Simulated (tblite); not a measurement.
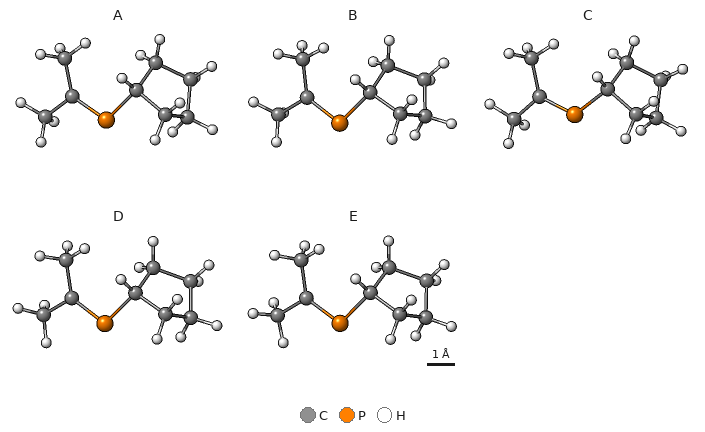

5 geometries from one relaxation of C8H15P, in shuffled order. The picture is a ball-and-stick view, seen at a tilt.

Level of theory: tblite, GFN2-xTB geometry optimisation, gas phase. 

Put them in the order of the run, from the start to the converged end.

C, A, B, D, E. They are steps 0, 21, 39, 60, 118, at +0.772 eV, +0.151 eV, +0.054 eV, +0.016 eV relative to the last. The atom that moves furthest after the best rigid fit is an H atom (1.09 Å). Largest moves by element: H 1.09 Å, C 0.37 Å, P 0.33 Å. Among the contacts that change: C–C 1.493 → 1.543 Å, C–H 1.133 → 1.091 Å, C–P 1.850 → 1.885 Å, C–H 1.112 → 1.086 Å. Bond angles that change, for instance: C–P–C 122.8° → 104.4°, C–C–P 123.0° → 128.7°, P–C–H 113.7° → 108.3°. Groups turn about C–C by about 45°, C–C by about 20°. The energy falls by 0.772 eV in 118 geometry steps. Cost: 1.1 s on 1 thread of Arm Neoverse V1 (shared host).
